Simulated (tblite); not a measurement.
C₂H₆BNO: saddle-point search

- system: C₂H₆BNO
- method: GFN2-xTB saddle search (eigenvector following) and harmonic vibrations, gas phase (tblite 0.8.0)

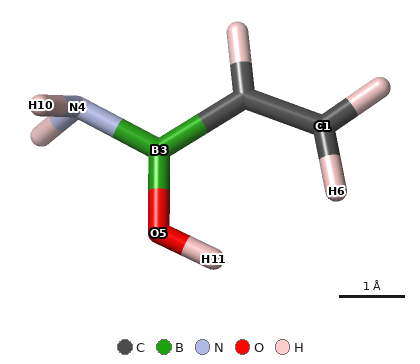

*The input geometry (stick view, seen at a tilt; atoms are numbered from 1 in the order of the input).*

The input
```
{"job": {"xc": "GFN2-xTB", "basis": "xTB", "kind": "saddle"}, "charge": 0, "multiplicity": 1}
C     -1.885767    -0.127655     0.333565
C     -0.636986    -0.570327     0.419857
B      0.636101     0.140755    -0.181942
N      1.954104    -0.462541     0.062667
O      0.565916     1.276195    -0.903878
H     -2.143191     0.789932    -0.178787
H     -2.723292    -0.653496     0.767366
H     -0.467040    -1.498152     0.951388
H      2.436202    -0.701718    -0.794346
H      2.571893     0.163439     0.563295
H     -0.307940     1.643566    -1.039186
```

The first line tells a small driver script what to run in tblite; the rest is the geometry in Å.

Hardware: 1 CPU thread, shared host.

Command:
```bash
OMP_NUM_THREADS=1 python <driver script> task.json out
```

The program's output
```
step      E/eV     max force
  0    -423.38061   0.0472
  1    -423.38100   0.0212
  2    -423.38101   0.0052
  3    -423.38102   0.0010
lowest wavenumbers (cm-1): -466.3 27.5 215.5 317.8 353.0 468.2
```

Trajectory as extended XYZ (Å, eV, eV/Å), 4 frames, from step=0 to step=3
```
11
Properties=species:S:1:pos:R:3:forces:R:3 step=0 energy=-423.38061
C    -1.8858   -0.1277    0.3336   -0.0440   0.0110  -0.0130
C    -0.6370   -0.5703    0.4199    0.0400  -0.0240   0.0070
B     0.6361    0.1408   -0.1819   -0.0070   0.0040   0.0030
N     1.9541   -0.4625    0.0627   -0.0030  -0.0040   0.0050
O     0.5659    1.2762   -0.9039   -0.0020   0.0000   0.0000
H    -2.1432    0.7899   -0.1788    0.0170  -0.0040   0.0070
H    -2.7233   -0.6535    0.7674    0.0070   0.0100  -0.0060
H    -0.4670   -1.4982    0.9514   -0.0050   0.0050   0.0030
H     2.4362   -0.7017   -0.7943   -0.0030   0.0130  -0.0040
H     2.5719    0.1634    0.5633    0.0080  -0.0050  -0.0020
H    -0.3079    1.6436   -1.0392   -0.0080  -0.0080   0.0000
11
Properties=species:S:1:pos:R:3:forces:R:3 step=1 energy=-423.38100
C    -1.8843   -0.1331    0.3175    0.0190  -0.0010   0.0000
C    -0.6342   -0.5672    0.4376   -0.0210   0.0030   0.0000
B     0.6374    0.1423   -0.1689    0.0030   0.0000   0.0000
N     1.9569   -0.4667    0.0533    0.0040   0.0030  -0.0050
O     0.5606    1.2833   -0.8817   -0.0020  -0.0010   0.0010
H    -2.1339    0.7706   -0.2230    0.0060  -0.0140   0.0080
H    -2.7281   -0.6500    0.7489    0.0020   0.0010  -0.0010
H    -0.4674   -1.4806    0.9946   -0.0050   0.0120  -0.0070
H     2.4203   -0.7035   -0.8151   -0.0050   0.0030   0.0080
H     2.5884    0.1555    0.5420   -0.0050  -0.0040  -0.0040
H    -0.3157    1.6495   -1.0051    0.0030  -0.0020   0.0010
11
Properties=species:S:1:pos:R:3:forces:R:3 step=2 energy=-423.38101
C    -1.8834   -0.1300    0.3231   -0.0050  -0.0010   0.0010
C    -0.6351   -0.5709    0.4312    0.0050   0.0000   0.0000
B     0.6370    0.1406   -0.1719   -0.0010   0.0000   0.0000
N     1.9572   -0.4636    0.0581    0.0010   0.0000   0.0010
O     0.5600    1.2789   -0.8888    0.0000   0.0000   0.0000
H    -2.1309    0.7810   -0.2047   -0.0020   0.0040  -0.0020
H    -2.7273   -0.6478    0.7529    0.0010   0.0000   0.0000
H    -0.4700   -1.4906    0.9772    0.0010  -0.0030   0.0020
H     2.4251   -0.7016   -0.8072    0.0000   0.0000  -0.0010
H     2.5843    0.1620    0.5476    0.0000   0.0000   0.0000
H    -0.3168    1.6418   -1.0175    0.0000   0.0000   0.0000
11
Properties=species:S:1:pos:R:3:forces:R:3 step=3 energy=-423.38102
C    -1.8839   -0.1320    0.3198   -0.0010   0.0000   0.0000
C    -0.6346   -0.5685    0.4349    0.0010   0.0000   0.0000
B     0.6372    0.1417   -0.1702    0.0000   0.0000   0.0000
N     1.9568   -0.4655    0.0551    0.0000   0.0000   0.0000
O     0.5606    1.2817   -0.8845    0.0000   0.0000   0.0000
H    -2.1327    0.7742   -0.2158    0.0000   0.0010   0.0000
H    -2.7276   -0.6493    0.7507    0.0000   0.0000   0.0000
H    -0.4685   -1.4842    0.9877    0.0000   0.0000   0.0000
H     2.4220   -0.7027   -0.8119    0.0000   0.0000   0.0000
H     2.5865    0.1579    0.5442    0.0000   0.0000   0.0000
H    -0.3158    1.6467   -1.0100    0.0000   0.0000   0.0000
```

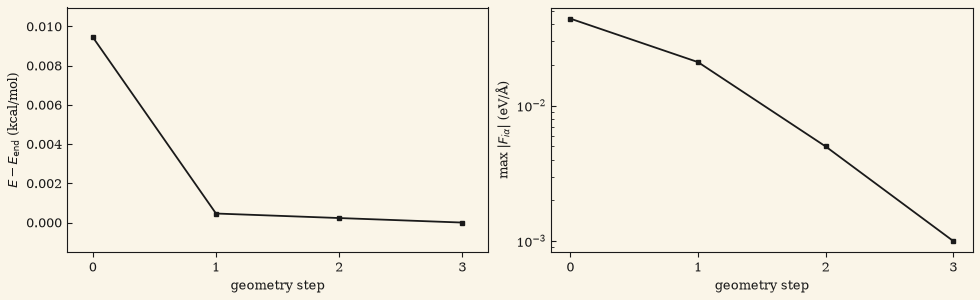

*Progress of the saddle-point search, step by step (steps are counted from 0).*

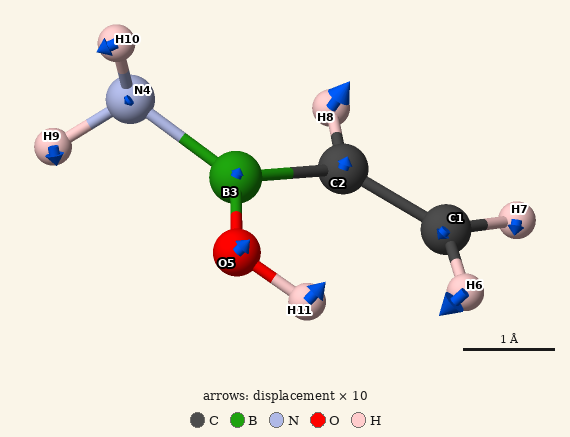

*The starting structure with the displacements as blue arrows, magnified 10 times (ball-and-stick view, seen at a tilt). The two geometries are laid on each other by the best rigid fit.*

The largest move after the best rigid fit is that of H6, 0.042 Å. By element the largest moves are H 0.042 Å, O 0.021 Å, C 0.015 Å, B 0.012 Å, N 0.009 Å. The energy falls by 0.01 kcal/mol in 3 geometry steps. Largest force component: 0.044 eV/Å at the start, 0.001 eV/Å at the end. (Atoms are counted from 1 in the order of the input.)

Key numbers

| quantity | value |
| --- | --- |
| outcome | converged |
| total energy | −423.3810 eV |
| point group | Cs |
| wall time | 0.76 s |
| peak memory | 0.19 GiB |

Hardware: one thread of AMD EPYC 7R43. The machine was shared with other jobs.
